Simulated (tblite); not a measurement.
**Si2PH3F4: geometry relaxation (part 1 of 2)**

System: Si2PH3F4.
Method: GFN2-xTB geometry optimisation, gas phase (tblite 0.8.0).

It belongs to a series of runs on one base structure; here: H on Si replaced by F.

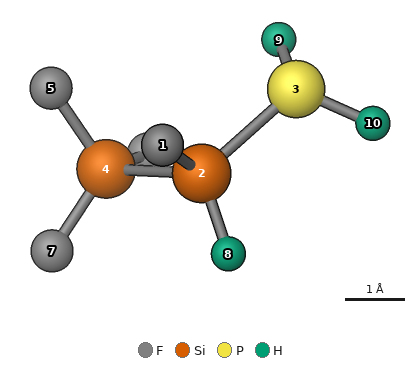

*The structure as given in the input (ball-and-stick view, seen at a tilt; atoms are numbered from 1 in the order of the input).*

**Input file**
```
{"job": {"kind": "relax", "xc": "GFN2-xTB", "basis": "xTB"}, "charge": 0, "multiplicity": 1}
F      0.221700    -2.324700     0.034100
Si     0.341000    -0.730400    -0.490700
P      1.988700     0.193700     0.642300
Si    -1.604000     0.281200    -0.045700
F     -2.120500    -0.325600     1.455900
F     -1.294300     1.903600     0.142900
F     -2.716600    -0.045600    -1.246400
H      0.550500    -0.752800    -1.922600
H      1.550700     1.203900     1.575100
H      3.091800     0.601200    -0.167600
```

The first line tells a small driver script what to run in tblite; the rest is the geometry in Å.

Run as:
```bash
OMP_NUM_THREADS=1 python <driver script> task.json out
```

**Output**
```
step      E/eV     max force
  0    -724.59288    2.552
  1    -724.94052    1.773
  2    -725.28265    3.885
  3    -725.50413    1.404
  4    -725.70561    0.999
  5    -725.86989    1.457
  6    -725.91447    0.820
  7    -725.94718    0.220
  8    -725.95265    0.223
  9    -725.96245    0.253
 10    -725.97246    0.277
 11    -725.98219    0.269
 12    -725.98778    0.225
 13    -725.99093    0.152
 14    -725.99255    0.115
 15    -725.99392    0.106
 16    -725.99509    0.091
 17    -725.99617    0.116
 18    -725.99761    0.137
 19    -725.99933    0.128
 20    -726.00060    0.093
 21    -726.00115    0.042
 22    -726.00140    0.051
 23    -726.00170    0.055
 24    -726.00215    0.068
 25    -726.00256    0.051
 26    -726.00276    0.030
 27    -726.00283    0.019
 28    -726.00289    0.024
 29    -726.00299    0.036
 30    -726.00310    0.034
 31    -726.00317    0.021
 32    -726.00321    0.015
 33    -726.00323    0.016
 34    -726.00326    0.020
 35    -726.00332    0.032
 36    -726.00340    0.038
 37    -726.00346    0.027
 38    -726.00348    0.011
 39    -726.00349    0.009
```

**Trajectory as extended XYZ (Å, eV, eV/Å), 40 frames, from step=0 to step=39**
```
10
Properties=species:S:1:pos:R:3:forces:R:3 step=0 energy=-724.59288
F     0.2217   -2.3247    0.0341    0.2310   1.6150  -0.6190
Si    0.3410   -0.7304   -0.4907    0.2690  -0.8490   0.3440
P     1.9887    0.1937    0.6423    0.8880  -0.8370   1.1680
Si   -1.6040    0.2812   -0.0457   -1.1810  -0.1300   0.9160
F    -2.1205   -0.3256    1.4559    0.2550   1.2790  -2.1940
F    -1.2943    1.9036    0.1429   -0.8780  -1.7900  -0.1660
F    -2.7166   -0.0456   -1.2464    1.0330   0.7930   1.7610
H     0.5505   -0.7528   -1.9226    0.1780  -0.2890  -0.1960
H     1.5507    1.2039    1.5751    0.3500  -0.2330  -1.4160
H     3.0918    0.6012   -0.1676   -1.1440   0.4400   0.4020
10
Properties=species:S:1:pos:R:3:forces:R:3 step=1 energy=-724.94052
F     0.2250   -2.3016    0.0253    0.2140   0.9440  -0.3980
Si    0.3449   -0.7425   -0.4857    0.0030  -0.0030   0.1570
P     2.0014    0.1817    0.6590    0.7680  -1.0330   1.0480
Si   -1.6209    0.2794   -0.0326   -0.1170  -0.3520   0.4280
F    -2.1169   -0.3073    1.4245   -0.0540   0.9950  -1.4660
F    -1.3069    1.8781    0.1405   -0.8220  -1.3140  -0.0910
F    -2.7019   -0.0342   -1.2212    0.5860   0.6680   1.3530
H     0.5531   -0.7569   -1.9254    0.1690  -0.2670  -0.0660
H     1.5557    1.2006    1.5549    0.2830  -0.1070  -1.2850
H     3.0755    0.6075   -0.1618   -1.0290   0.4700   0.3200
10
Properties=species:S:1:pos:R:3:forces:R:3 step=2 energy=-725.28265
F     0.2373   -2.2415    0.0005    0.0810  -1.3040   0.3220
Si    0.3475   -0.7506   -0.4750    0.1520   2.1340  -0.5210
P     2.0463    0.1246    0.7200    0.4480  -1.2840   0.6410
Si   -1.6376    0.2614   -0.0036    3.0520  -0.0590  -2.4030
F    -2.1171   -0.2479    1.3340   -1.6850  -0.8330   3.0650
F    -1.3543    1.7986    0.1346   -0.3600   0.7960   0.1140
F    -2.6642    0.0051   -1.1402   -1.1990   0.0950  -0.6370
H     0.5628   -0.7723   -1.9304    0.1410  -0.1670   0.1740
H     1.5725    1.1933    1.4803    0.0600   0.1840  -0.8370
H     3.0156    0.6340   -0.1428   -0.6900   0.4380   0.0820
10
Properties=species:S:1:pos:R:3:forces:R:3 step=3 energy=-725.50413
F     0.2375   -2.2536    0.0038    0.1200  -0.3060   0.0070
Si    0.3504   -0.7345   -0.4796    0.4570   0.8990  -0.2270
P     2.0488    0.1166    0.7234    0.4560  -1.1480   0.6670
Si   -1.6133    0.2631   -0.0257    1.1600  -0.6780  -0.0300
F    -2.1316   -0.2577    1.3646   -0.6310   0.1490   0.3800
F    -1.3554    1.8081    0.1356   -0.3700   0.5200   0.0720
F    -2.6754    0.0045   -1.1486   -0.7270   0.1930  -0.1920
H     0.5637   -0.7732   -1.9292    0.1480  -0.1600   0.0800
H     1.5725    1.1948    1.4758    0.0690   0.1250  -0.8360
H     3.0117    0.6366   -0.1426   -0.6820   0.4060   0.0800
10
Properties=species:S:1:pos:R:3:forces:R:3 step=4 energy=-725.70561
F     0.2436   -2.2486   -0.0018    0.1180   0.1070  -0.1310
Si    0.3643   -0.7109   -0.4837    0.9960  -0.0200  -0.0750
P     2.0732    0.0725    0.7572    0.3870  -0.7070   0.4860
Si   -1.5818    0.2473   -0.0328   -0.1500  -0.3680   0.4750
F    -2.1540   -0.2442    1.3670   -0.2930   0.2420  -0.1560
F    -1.3773    1.8010    0.1357   -0.2540   0.4670   0.0440
F    -2.6856    0.0196   -1.1341   -0.4160   0.1580  -0.0270
H     0.5701   -0.7815   -1.9288    0.1550  -0.1050  -0.0100
H     1.5790    1.1957    1.4337    0.0280  -0.0030  -0.6680
H     2.9775    0.6539   -0.1351   -0.5720   0.2290   0.0630
10
Properties=species:S:1:pos:R:3:forces:R:3 step=5 energy=-725.86989
F     0.2563   -2.2312   -0.0158    0.1070   0.1850  -0.1840
Si    0.4092   -0.6828   -0.4893    1.1810  -0.6620   0.1770
P     2.1215   -0.0086    0.8220    0.1980   0.4330  -0.0580
Si   -1.5469    0.2222   -0.0376   -1.1360   0.1610   0.8980
F    -2.1942   -0.2161    1.3637    0.0570   0.1780  -0.4930
F    -1.4192    1.7894    0.1358   -0.0650   0.3490   0.0050
F    -2.7021    0.0492   -1.1026   -0.2020   0.0170  -0.0470
H     0.5839   -0.7972   -1.9297    0.1950  -0.0230  -0.1490
H     1.5907    1.1945    1.3513    0.0070  -0.4050  -0.3030
H     2.9096    0.6853   -0.1203   -0.3430  -0.2330   0.1530
10
Properties=species:S:1:pos:R:3:forces:R:3 step=6 energy=-725.91447
F     0.2597   -2.2288   -0.0196    0.1200   0.0960  -0.1570
Si    0.4304   -0.6835   -0.4883    0.6080  -0.4310   0.2250
P     2.1315   -0.0153    0.8308    0.1760   0.4220  -0.0690
Si   -1.5516    0.2210   -0.0301   -0.6500   0.1540   0.4750
F    -2.2016   -0.2110    1.3611   -0.0420   0.0940  -0.2540
F    -1.4266    1.7930    0.1361   -0.0620   0.2430   0.0020
F    -2.7088    0.0537   -1.0996   -0.1070   0.0100   0.0260
H     0.5887   -0.8000   -1.9316    0.2090  -0.0100  -0.1230
H     1.5927    1.1888    1.3345   -0.0390  -0.3560  -0.2010
H     2.8945    0.6869   -0.1159   -0.2130  -0.2220   0.0770
10
Properties=species:S:1:pos:R:3:forces:R:3 step=7 energy=-725.94718
F     0.2659   -2.2267   -0.0262    0.1250  -0.1060  -0.0840
Si    0.4569   -0.6882   -0.4824   -0.0450  -0.0540   0.1140
P     2.1455   -0.0145    0.8387    0.1190   0.1190   0.0040
Si   -1.5609    0.2223   -0.0194    0.0080   0.1730  -0.0750
F    -2.2125   -0.2053    1.3580   -0.1990  -0.0130   0.0940
F    -1.4359    1.8009    0.1364   -0.0680   0.0880   0.0000
F    -2.7176    0.0585   -1.0953   -0.0210   0.0070   0.0960
H     0.5983   -0.8030   -1.9355    0.2120   0.0150   0.0280
H     1.5933    1.1763    1.3138   -0.1400  -0.1380  -0.0510
H     2.8758    0.6844   -0.1106    0.0100  -0.0920  -0.1240
10
Properties=species:S:1:pos:R:3:forces:R:3 step=8 energy=-725.95265
F     0.2696   -2.2275   -0.0293    0.1180  -0.1480  -0.0650
Si    0.4634   -0.6894   -0.4795   -0.1440   0.0170   0.0720
P     2.1517   -0.0146    0.8422    0.0790   0.0300  -0.0040
Si   -1.5622    0.2246   -0.0179    0.0880   0.1240  -0.0690
F    -2.2190   -0.2034    1.3582   -0.1750  -0.0050   0.0680
F    -1.4401    1.8038    0.1365   -0.0610   0.0790   0.0020
F    -2.7204    0.0605   -1.0921   -0.0150   0.0020   0.0870
H     0.6043   -0.8038   -1.9359    0.2060   0.0260   0.0820
H     1.5914    1.1713    1.3064   -0.1630  -0.0670  -0.0020
H     2.8702    0.6832   -0.1112    0.0670  -0.0580  -0.1710
10
Properties=species:S:1:pos:R:3:forces:R:3 step=9 energy=-725.96245
F     0.2788   -2.2330   -0.0362    0.0980  -0.1580  -0.0440
Si    0.4711   -0.6922   -0.4729   -0.2280   0.0790   0.0120
P     2.1632   -0.0132    0.8467    0.0010  -0.1310  -0.0290
Si   -1.5641    0.2315   -0.0148    0.1320   0.0190   0.0030
F    -2.2332   -0.2002    1.3591   -0.0960   0.0370  -0.0400
F    -1.4479    1.8120    0.1368   -0.0500   0.0480   0.0040
F    -2.7257    0.0631   -1.0854    0.0120   0.0040   0.0820
H     0.6195   -0.8041   -1.9339    0.1810   0.0450   0.1710
H     1.5835    1.1616    1.2953   -0.1760   0.0540   0.0590
H     2.8637    0.6792   -0.1171    0.1260   0.0020  -0.2180
10
Properties=species:S:1:pos:R:3:forces:R:3 step=10 energy=-725.97246
F     0.2907   -2.2425   -0.0445    0.0690  -0.1090  -0.0350
Si    0.4740   -0.6953   -0.4651   -0.2160   0.0750  -0.0210
P     2.1745   -0.0120    0.8492   -0.0800  -0.2080  -0.0750
Si   -1.5655    0.2405   -0.0108    0.1150  -0.0790   0.0900
F    -2.2496   -0.1967    1.3590   -0.0080   0.0830  -0.1400
F    -1.4563    1.8223    0.1371   -0.0360   0.0130   0.0060
F    -2.7305    0.0653   -1.0770    0.0360   0.0100   0.0650
H     0.6398   -0.8030   -1.9282    0.1410   0.0610   0.2300
H     1.5706    1.1520    1.2867   -0.1400   0.1200   0.0800
H     2.8612    0.6739   -0.1289    0.1200   0.0350  -0.2000
10
Properties=species:S:1:pos:R:3:forces:R:3 step=11 energy=-725.98219
F     0.3047   -2.2553   -0.0540    0.0310  -0.0210  -0.0320
Si    0.4711   -0.6992   -0.4563   -0.1190   0.0260  -0.0260
P     2.1834   -0.0110    0.8477   -0.1530  -0.1860  -0.1200
Si   -1.5665    0.2507   -0.0054    0.0690  -0.1390   0.1310
F    -2.2666   -0.1924    1.3568    0.0530   0.1110  -0.1710
F    -1.4646    1.8339    0.1375   -0.0200  -0.0310   0.0080
F    -2.7339    0.0668   -1.0674    0.0510   0.0170   0.0340
H     0.6645   -0.7998   -1.9172    0.0870   0.0710   0.2400
H     1.5533    1.1436    1.2820   -0.0470   0.1130   0.0510
H     2.8635    0.6673   -0.1463    0.0470   0.0390  -0.1150
10
Properties=species:S:1:pos:R:3:forces:R:3 step=12 energy=-725.98778
F     0.3127   -2.2631   -0.0595    0.0040   0.0280  -0.0310
Si    0.4649   -0.7017   -0.4516   -0.0150  -0.0160  -0.0010
P     2.1839   -0.0113    0.8427   -0.1620  -0.0960  -0.1240
Si   -1.5660    0.2551   -0.0016    0.0360  -0.1180   0.0920
F    -2.2743   -0.1891    1.3537    0.0460   0.0970  -0.1010
F    -1.4684    1.8392    0.1378   -0.0070  -0.0540   0.0090
F    -2.7337    0.0672   -1.0618    0.0450   0.0180   0.0020
H     0.6795   -0.7962   -1.9066    0.0550   0.0690   0.1820
H     1.5425    1.1410    1.2830    0.0350   0.0550  -0.0010
H     2.8678    0.6635   -0.1586   -0.0370   0.0170  -0.0280
10
Properties=species:S:1:pos:R:3:forces:R:3 step=13 energy=-725.99093
F     0.3158   -2.2661   -0.0622   -0.0110   0.0270  -0.0250
Si    0.4597   -0.7029   -0.4497    0.0460  -0.0350   0.0320
P     2.1797   -0.0130    0.8372   -0.1190   0.0020  -0.0950
Si   -1.5644    0.2551    0.0006    0.0100  -0.0590   0.0210
F    -2.2760   -0.1862    1.3509    0.0050   0.0610   0.0040
F    -1.4695    1.8395    0.1381    0.0050  -0.0540   0.0090
F    -2.7317    0.0674   -1.0594    0.0330   0.0120  -0.0230
H     0.6867   -0.7929   -1.8979    0.0470   0.0620   0.0900
H     1.5385    1.1416    1.2849    0.0790  -0.0050  -0.0390
H     2.8702    0.6621   -0.1649   -0.0940  -0.0110   0.0250
10
Properties=species:S:1:pos:R:3:forces:R:3 step=14 energy=-725.99255
F     0.3167   -2.2664   -0.0637   -0.0170  -0.0010  -0.0150
Si    0.4581   -0.7036   -0.4487    0.0440  -0.0310   0.0430
P     2.1753   -0.0147    0.8333   -0.0610   0.0530  -0.0510
Si   -1.5628    0.2532    0.0016   -0.0080  -0.0150  -0.0220
F    -2.2764   -0.1835    1.3496   -0.0230   0.0320   0.0700
F    -1.4700    1.8377    0.1384    0.0160  -0.0440   0.0080
F    -2.7299    0.0680   -1.0586    0.0250   0.0040  -0.0380
H     0.6902   -0.7903   -1.8922    0.0490   0.0570   0.0190
H     1.5389    1.1424    1.2846    0.0830  -0.0280  -0.0470
H     2.8690    0.6618   -0.1668   -0.1070  -0.0260   0.0330
10
Properties=species:S:1:pos:R:3:forces:R:3 step=15 energy=-725.99392
F     0.3175   -2.2669   -0.0656   -0.0210  -0.0350  -0.0040
Si    0.4585   -0.7044   -0.4468    0.0060  -0.0210   0.0340
P     2.1716   -0.0161    0.8300    0.0030   0.0650   0.0070
Si   -1.5615    0.2512    0.0024   -0.0250   0.0100  -0.0370
F    -2.2781   -0.1800    1.3497   -0.0330   0.0120   0.1000
F    -1.4709    1.8356    0.1388    0.0280  -0.0300   0.0070
F    -2.7284    0.0690   -1.0582    0.0200  -0.0070  -0.0500
H     0.6949   -0.7872   -1.8871    0.0500   0.0530  -0.0340
H     1.5406    1.1422    1.2821    0.0640  -0.0210  -0.0360
H     2.8648    0.6614   -0.1678   -0.0930  -0.0260   0.0130
10
Properties=species:S:1:pos:R:3:forces:R:3 step=16 energy=-725.99509
F     0.3187   -2.2684   -0.0680   -0.0220  -0.0550   0.0040
Si    0.4597   -0.7056   -0.4442   -0.0420  -0.0130   0.0090
P     2.1695   -0.0169    0.8280    0.0520   0.0360   0.0600
Si   -1.5610    0.2496    0.0034   -0.0390   0.0100  -0.0200
F    -2.2813   -0.1761    1.3511   -0.0230   0.0060   0.0880
F    -1.4720    1.8339    0.1393    0.0390  -0.0180   0.0060
F    -2.7272    0.0701   -1.0582    0.0170  -0.0150  -0.0570
H     0.7013   -0.7835   -1.8829    0.0450   0.0500  -0.0550
H     1.5427    1.1411    1.2780    0.0340   0.0130  -0.0100
H     2.8586    0.6604   -0.1690   -0.0610  -0.0140  -0.0240
10
Properties=species:S:1:pos:R:3:forces:R:3 step=17 energy=-725.99617
F     0.3198   -2.2711   -0.0705   -0.0230  -0.0550   0.0060
Si    0.4604   -0.7073   -0.4415   -0.0710  -0.0130  -0.0160
P     2.1689   -0.0169    0.8274    0.0740  -0.0100   0.0890
Si   -1.5616    0.2485    0.0046   -0.0490  -0.0040   0.0130
F    -2.2851   -0.1721    1.3537   -0.0030   0.0090   0.0510
F    -1.4725    1.8326    0.1399    0.0450  -0.0100   0.0040
F    -2.7261    0.0708   -1.0591    0.0160  -0.0210  -0.0570
H     0.7088   -0.7790   -1.8797    0.0350   0.0470  -0.0480
H     1.5447    1.1401    1.2737    0.0040   0.0540   0.0180
H     2.8516    0.6591   -0.1712   -0.0270   0.0020  -0.0600
10
Properties=species:S:1:pos:R:3:forces:R:3 step=18 energy=-725.99761
F     0.3206   -2.2759   -0.0736   -0.0240  -0.0360   0.0010
Si    0.4595   -0.7100   -0.4380   -0.0740  -0.0150  -0.0350
P     2.1689   -0.0167    0.8276    0.0750  -0.0590   0.0980
Si   -1.5636    0.2470    0.0066   -0.0540  -0.0240   0.0510
F    -2.2898   -0.1668    1.3581    0.0180   0.0160  -0.0030
F    -1.4719    1.8308    0.1409    0.0480  -0.0040   0.0010
F    -2.7241    0.0711   -1.0617    0.0140  -0.0240  -0.0470
H     0.7194   -0.7719   -1.8761    0.0160   0.0410  -0.0230
H     1.5474    1.1400    1.2692   -0.0260   0.0920   0.0460
H     2.8424    0.6571   -0.1755    0.0070   0.0150  -0.0900
10
Properties=species:S:1:pos:R:3:forces:R:3 step=19 energy=-725.99933
F     0.3206   -2.2826   -0.0771   -0.0250  -0.0030  -0.0100
Si    0.4560   -0.7141   -0.4345   -0.0390  -0.0150  -0.0390
P     2.1691   -0.0165    0.8287    0.0530  -0.0820   0.0760
Si   -1.5673    0.2446    0.0094   -0.0450  -0.0390   0.0720
F    -2.2946   -0.1604    1.3645    0.0270   0.0200  -0.0520
F    -1.4691    1.8280    0.1421    0.0440  -0.0030  -0.0030
F    -2.7208    0.0705   -1.0669    0.0120  -0.0240  -0.0230
H     0.7324   -0.7616   -1.8721   -0.0110   0.0290   0.0130
H     1.5507    1.1421    1.2660   -0.0440   0.1030   0.0620
H     2.8318    0.6546   -0.1826    0.0270   0.0140  -0.0960
10
Properties=species:S:1:pos:R:3:forces:R:3 step=20 energy=-726.00060
F     0.3189   -2.2879   -0.0792   -0.0240   0.0220  -0.0210
Si    0.4515   -0.7176   -0.4327    0.0140  -0.0050  -0.0190
P     2.1688   -0.0163    0.8299    0.0210  -0.0500   0.0360
Si   -1.5710    0.2421    0.0119   -0.0170  -0.0360   0.0530
F    -2.2966   -0.1558    1.3695    0.0110   0.0150  -0.0610
F    -1.4647    1.8250    0.1430    0.0340  -0.0080  -0.0070
F    -2.7173    0.0689   -1.0725    0.0090  -0.0190   0.0040
H     0.7410   -0.7527   -1.8693   -0.0310   0.0150   0.0330
H     1.5534    1.1463    1.2663   -0.0370   0.0690   0.0510
H     2.8248    0.6526   -0.1894    0.0200  -0.0020  -0.0690
10
Properties=species:S:1:pos:R:3:forces:R:3 step=21 energy=-726.00115
F     0.3170   -2.2893   -0.0796   -0.0220   0.0240  -0.0260
Si    0.4490   -0.7188   -0.4328    0.0400   0.0070   0.0100
P     2.1682   -0.0162    0.8305    0.0040  -0.0010   0.0110
Si   -1.5726    0.2404    0.0129    0.0110  -0.0210   0.0160
F    -2.2959   -0.1547    1.3710   -0.0140   0.0060  -0.0350
F    -1.4614    1.8232    0.1432    0.0250  -0.0120  -0.0090
F    -2.7153    0.0675   -1.0754    0.0060  -0.0150   0.0160
H     0.7421   -0.7490   -1.8683   -0.0320   0.0080   0.0260
H     1.5544    1.1497    1.2689   -0.0180   0.0230   0.0270
H     2.8236    0.6518   -0.1927    0.0010  -0.0180  -0.0360
```

Time and hardware: the GFN2-xTB geometry optimisation behind this (10 atoms in its input) needed 0.64 s of wall time on one thread of Intel Xeon at 2.7 GHz, with a peak memory of 0.18 GiB. The host was shared with other jobs.
